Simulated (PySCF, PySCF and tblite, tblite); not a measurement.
# C₆H₅O₄S−: conformers and averaged spectra

Aim: find the conformers of C₆H₅O₄S− (`O=S(=O)([O-])c1ccc(O)cc1`), weigh them, and average their properties.

Programs: PySCF 2.14.0 with density-fitted response routines of our own, and tblite 0.8.0. All values are computed, except where a source is named. Atoms count from 0 throughout.

## 1. The starting structure

16 atoms, charge -1, multiplicity 1; geometry from: MMFF94s geometry.

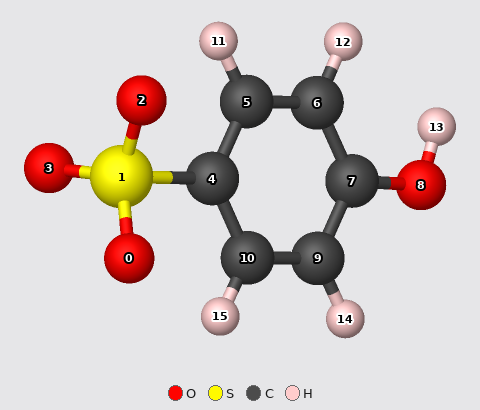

The starting geometry (oxygen red, sulfur yellow, carbon dark grey, hydrogen pink), atoms numbered.

## 2. GFN2-xTB relaxation, conformer 1

Job settings and geometry (Å):

```
{"job": {"xc": "GFN2-xTB", "basis": "xTB", "kind": "relax"}, "charge": -1, "multiplicity": 1}
O     -3.126200    -1.025700    -0.713400
S     -2.702000     0.087600     0.125600
O     -2.903800    -0.116800     1.570400
O     -2.990800     1.428400    -0.378100
C     -0.891500     0.022200     0.001700
C     -0.116300     0.558600     1.023000
C      1.280700     0.501800     0.935600
C      1.877300    -0.097000    -0.168500
O      3.234700    -0.182900    -0.289500
C      1.093100    -0.644500    -1.192400
C     -0.297600    -0.586800    -1.116000
H     -0.604100     1.013500     1.883900
H      1.869600     0.920200     1.752600
H      3.620800     0.236300     0.493100
H      1.568100    -1.102000    -2.051600
H     -0.919600    -1.004000    -1.887700
```

The run is started by

```bash
OMP_NUM_THREADS=1 python ens_run.py task.json out
```

One launch serves the whole session.

Log:

```text
step      E/eV     max force
  0    -956.25215    1.328
  1    -956.30801    0.650
  2    -956.32940    0.355
  3    -956.33951    0.227
  4    -956.34229    0.196
  5    -956.34572    0.162
  6    -956.34774    0.158
  7    -956.34926    0.077
  8    -956.34990    0.061
  9    -956.35025    0.048
 10    -956.35046    0.045
 11    -956.35063    0.027
 12    -956.35063    0.027
 13    -956.35069    0.023
 14    -956.35082    0.022
 15    -956.35089    0.025
 16    -956.35109    0.034
 17    -956.35125    0.031
 18    -956.35139    0.035
 19    -956.35152    0.035
 20    -956.35166    0.034
 21    -956.35178    0.037
 22    -956.35190    0.037
 23    -956.35205    0.031
 24    -956.35223    0.035
 25    -956.35238    0.026
 26    -956.35246    0.018
 27    -956.35253    0.021
 28    -956.35261    0.027
 29    -956.35272    0.032
 30    -956.35282    0.023
 31    -956.35288    0.019
 32    -956.35293    0.018
 33    -956.35297    0.017
 34    -956.35302    0.018
 35    -956.35306    0.015
 36    -956.35310    0.017
 37    -956.35315    0.019
 38    -956.35322    0.024
 39    -956.35329    0.024
 40    -956.35336    0.020
 41    -956.35341    0.018
 42    -956.35346    0.019
 43    -956.35350    0.016
 44    -956.35351    0.010
 45    -956.35352    0.006
 46    -956.35353    0.006
 47    -956.35353    0.007
 48    -956.35354    0.007
 49    -956.35354    0.008
 50    -956.35355    0.006
 51    -956.35355    0.004
```

Relaxing gained 0.101 eV and moved the atoms by 0.05 Å on average (rms).

## 3. Shieldings, conformer 1: KT3/pcSseg-1 in chloroform

Job settings and geometry (Å):

```
{"job": {"xc": "KT3", "basis": "pcSseg-1", "solvent": "chloroform", "kind": "nmr", "pop": true}, "charge": -1, "multiplicity": 1}
O     -3.202539    -0.971075    -0.722111
S     -2.684054     0.095064     0.130142
O     -2.985816    -0.068870     1.550083
O     -2.936117     1.442791    -0.378638
C     -0.878506    -0.039623     0.022004
C     -0.111495     0.511026     1.024640
C      1.270596     0.486583     0.932961
C      1.874593    -0.090382    -0.177163
O      3.247426    -0.132777    -0.302190
C      1.099177    -0.642721    -1.189498
C     -0.280977    -0.610382    -1.081529
H     -0.617444     0.944751     1.872815
H      1.888674     0.913077     1.716498
H      3.632981     0.290289     0.473841
H      1.594553    -1.085627    -2.041127
H     -0.918650    -1.033179    -1.842138
```

Log:

```text
coarse grid: 15584 points
cycle   1  E = -940.6747933486  dE =  2.540e+00  |g| = 1.612e+00  |ddm| = 4.532e+00
cycle   2  E = -937.9119376615  dE =  2.763e+00  |g| = 3.515e+00  |ddm| = 5.914e+00
cycle   3  E = -940.9458681495  dE = -3.034e+00  |g| = 8.455e-01  |ddm| = 5.406e+00
cycle   4  E = -941.1401194994  dE = -1.943e-01  |g| = 1.923e-01  |ddm| = 1.062e+00
cycle   5  E = -941.1422459067  dE = -2.126e-03  |g| = 1.615e-01  |ddm| = 3.567e-01
cycle   6  E = -941.1487803881  dE = -6.534e-03  |g| = 4.016e-02  |ddm| = 1.908e-01
cycle   7  E = -941.1491831214  dE = -4.027e-04  |g| = 1.223e-02  |ddm| = 6.111e-02
cycle   8  E = -941.1492102191  dE = -2.710e-05  |g| = 6.103e-03  |ddm| = 1.748e-02
cycle   9  E = -941.1492174222  dE = -7.203e-06  |g| = 1.388e-03  |ddm| = 5.990e-03
final grid: 150688 points
cycle  10  E = -941.3180854567  dE = -2.848e-04  |g| = 2.699e-02  |ddm| = 1.258e-01
cycle  11  E = -941.3177928583  dE =  2.926e-04  |g| = 4.821e-02  |ddm| = 6.919e-02
cycle  12  E = -941.3181929002  dE = -4.000e-04  |g| = 6.264e-03  |ddm| = 4.896e-02
cycle  13  E = -941.3182018629  dE = -8.963e-06  |g| = 1.994e-03  |ddm| = 8.851e-03
cycle  14  E = -941.3182028461  dE = -9.832e-07  |g| = 6.460e-04  |ddm| = 2.447e-03
cycle  15  E = -941.3182029497  dE = -1.037e-07  |g| = 1.317e-04  |ddm| = 7.075e-04
cycle  16  E = -941.3182029535  dE = -3.784e-09  |g| = 4.194e-05  |ddm| = 1.483e-04
cycle  17  E = -941.3182029538  dE = -2.979e-10  |g| = 1.812e-05  |ddm| = 4.834e-05
converged SCF energy = -941.3182029538

GIAO shielding tensors (ppm)
atom      isotropic    diamagn.    paramagn.     s11        s22        s33       span
  0 O      132.843     405.434    -272.591     97.754    114.810    185.965     88.211
  1 S      228.975    1051.392    -822.416     89.778    292.318    304.831    215.053
  2 O      125.054     405.780    -280.726     87.282    107.602    180.278     92.997
  3 O       84.367     404.076    -319.709     68.925     76.131    108.045     39.120
  4 C       43.481     272.181    -228.700    -21.421     10.002    141.861    163.282
  5 C       65.003     252.678    -187.674    -22.257     47.584    169.683    191.940
  6 C       77.493     258.307    -180.814      2.651     76.428    153.399    150.748
  7 C       33.228     258.869    -225.640    -41.092     24.684    116.093    157.185
  8 O      205.943     388.006    -182.063    154.413    208.194    255.222    100.809
  9 C       79.503     253.611    -174.107      5.705     68.092    164.713    159.008
 10 C       66.367     250.924    -184.557    -19.704     48.021    170.783    190.487
 11 H       24.121      35.033     -10.912     19.948     23.199     29.217      9.269
 12 H       25.150      33.838      -8.688     21.541     25.946     27.962      6.421
 13 H       27.273      32.038      -4.765     19.734     26.205     35.881     16.147
 14 H       25.014      31.695      -6.682     21.397     26.038     27.606      6.209
 15 H       24.095      34.801     -10.706     19.853     23.478     28.954      9.101
```

Wall time 37 s (1 thread of Intel Xeon at 2.60GHz, shared host); peak memory 0.92 GiB.

This run: HOMO -4.35 eV, LUMO -0.45 eV.

## 4. Single-point energy, conformer 1: PBE0/def2-SVP in chloroform

Changed since step 3:

```diff
@@ -1,2 +1,2 @@
-{"job": {"xc": "KT3", "basis": "pcSseg-1", "solvent": "chloroform", "kind": "nmr", "pop": true}, "charge": -1, "multiplicity": 1}
+{"job": {"xc": "PBE0", "basis": "def2-SVP", "solvent": "chloroform", "kind": "sp"}, "charge": -1, "multiplicity": 1}
 O     -3.202539    -0.971075    -0.722111
```

Log:

```text
coarse grid: 15584 points
cycle   1  E = -929.0904089165  dE =  2.684e+00  |g| = 1.380e+00  |ddm| = 5.417e+00
cycle   2  E = -928.6467988262  dE =  4.436e-01  |g| = 2.079e+00  |ddm| = 3.508e+00
cycle   3  E = -929.4310144899  dE = -7.842e-01  |g| = 2.009e-01  |ddm| = 2.368e+00
cycle   4  E = -929.4399693145  dE = -8.955e-03  |g| = 8.225e-02  |ddm| = 3.531e-01
cycle   5  E = -929.4415975333  dE = -1.628e-03  |g| = 2.776e-02  |ddm| = 1.085e-01
cycle   6  E = -929.4417954850  dE = -1.980e-04  |g| = 4.696e-03  |ddm| = 3.241e-02
cycle   7  E = -929.4418005091  dE = -5.024e-06  |g| = 1.643e-03  |ddm| = 6.665e-03
final grid: 150688 points
cycle   8  E = -929.5743442217  dE = -2.425e-05  |g| = 1.215e-02  |ddm| = 4.385e-02
cycle   9  E = -929.5743146346  dE =  2.959e-05  |g| = 1.719e-02  |ddm| = 3.138e-02
cycle  10  E = -929.5743764640  dE = -6.183e-05  |g| = 1.749e-03  |ddm| = 1.805e-02
cycle  11  E = -929.5743771352  dE = -6.712e-07  |g| = 2.956e-04  |ddm| = 2.212e-03
cycle  12  E = -929.5743771517  dE = -1.647e-08  |g| = 1.496e-04  |ddm| = 4.553e-04
cycle  13  E = -929.5743771569  dE = -5.281e-09  |g| = 2.460e-05  |ddm| = 1.684e-04
cycle  14  E = -929.5743771571  dE = -1.323e-10  |g| = 6.949e-06  |ddm| = 3.726e-05
converged SCF energy = -929.5743771571
```

Run time: 15 s. Hardware: 1 thread of Intel Xeon at 2.60GHz, shared host; peak memory 0.81 GiB.

Key values: HOMO -5.63 eV, LUMO 0.46 eV.

## 5. The ensemble: properties at KT3/pcSseg-1 in chloroform

Job settings and geometry (Å):

```
{"job": {"study": "conf", "smiles": "O=S(=O)([O-])c1ccc(O)cc1", "search": {"seed": 2897, "n_embed": 90, "ff_keep": 18, "window": 3.0, "nmax": 7, "temps": [250, 273.15, 298.15, 323.15, 373.15], "t_ref": 298.15, "order": 0.002}, "level": {"nmr": {"xc": "KT3", "basis": "pcSseg-1", "solvent": "chloroform"}, "sp": {"xc": "PBE0", "basis": "def2-SVP", "solvent": "chloroform"}}, "kind": "conf"}, "charge": -1, "multiplicity": 1}
O     -3.202539    -0.971075    -0.722111
S     -2.684054     0.095064     0.130142
O     -2.985816    -0.068870     1.550083
O     -2.936117     1.442791    -0.378638
C     -0.878506    -0.039623     0.022004
C     -0.111495     0.511026     1.024640
C      1.270596     0.486583     0.932961
C      1.874593    -0.090382    -0.177163
O      3.247426    -0.132777    -0.302190
C      1.099177    -0.642721    -1.189498
C     -0.280977    -0.610382    -1.081529
H     -0.617444     0.944751     1.872815
H      1.888674     0.913077     1.716498
H      3.632981     0.290289     0.473841
H      1.594553    -1.085627    -2.041127
H     -0.918650    -1.033179    -1.842138
```

Log:

```text
conformer  sym    E(xTB)   E(DFT)   G(298.15 K)  weight  dipole/D
    1     C1      0.000    0.000    0.000   1.0000   11.969

mean shielding (ppm) by class
class atoms           250 K   273.15 K   298.15 K   323.15 K   373.15 K
  0 O  0,2,3        114.088    114.088    114.088    114.088    114.088
  1 S  1            228.975    228.975    228.975    228.975    228.975
  2 C  4             43.481     43.481     43.481     43.481     43.481
  3 C  5,10          65.685     65.685     65.685     65.685     65.685
  4 C  6,9           78.498     78.498     78.498     78.498     78.498
  5 C  7             33.228     33.228     33.228     33.228     33.228
  6 O  8            205.943    205.943    205.943    205.943    205.943
  7 H  11,15         24.108     24.108     24.108     24.108     24.108
  8 H  12,14         25.082     25.082     25.082     25.082     25.082
  9 H  13            27.273     27.273     27.273     27.273     27.273
```

The search (ETKDG and KDG, MMFF94s, GFN2-xTB) embedded 90 structures, kept 1 distinct ones after the force field and 1 after xTB; 1 was carried on (window 3.0 kcal/mol at the search's own energies). Energies: PBE0/def2-SVP in chloroform with D3(BJ).

Conformer by conformer (298 K):

```csv
no.,group,mirror pair,ΔE xTB,ΔE DFT,ΔG,weight (%),O0–S1–C4–C5 (°),C6–C7–O8–H13 (°),"A, B, C (GHz)"
1,C1,no,0.00,0.00,0.00,100.0,-159,0,"2.74, 0.57, 0.52"
```

Energies in kcal/mol. ΔG holds xTB vibrations and rotation, symmetry numbers and mirror pairs.

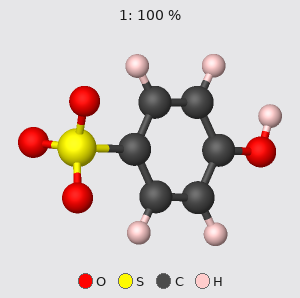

The one conformer.

Shifts against references run at the same level ($^{1}$H TMS 31.75, $^{13}$C TMS 185.3 ppm of shielding), by class of atoms, at 298 K:

```csv
atoms,environment,average
C7,aromatic carbon bearing oxygen,152.1
C4,aromatic carbon bearing sulfur,141.8
"C5, C10",aromatic CH,119.6
"C6, C9",aromatic CH,106.8
"H11, H15",hydrogen on an aromatic CH,7.64
"H12, H14",hydrogen on an aromatic CH,6.66
H13,hydrogen on a phenol-type oxygen,4.47
"O0, O2, O3",oxygen of an anionic S–O group,114.1 (σ)
O8,phenol-type oxygen,205.9 (σ)
S1,sulfonyl sulfur,229 (σ)
```

Effective distances for nuclear Overhauser effects, ⟨r⁻⁶⟩^(−1/6) over all pairs of two classes (Å): H12···H13 2.48; H11···H12 2.82.

## 6. What came out

| quantity | value |
| --- | --- |
| conformers | 1; the first in weight is no. 1 (C1), 100 % at 298 K |
| averaged $^{13}$C shifts (KT3/pcSseg-1 in chloroform) | 152.1, 141.8, 119.6, 106.8 ppm |
| averaged $^{1}$H shifts (KT3/pcSseg-1 in chloroform) | 7.64, 6.66, 4.47 ppm |

**Reading.** The search found one conformer in the window, so the averages are its own values. Protons on O, N, S or Se exchange and bind to solvent, so their values hold for the lone molecule only.
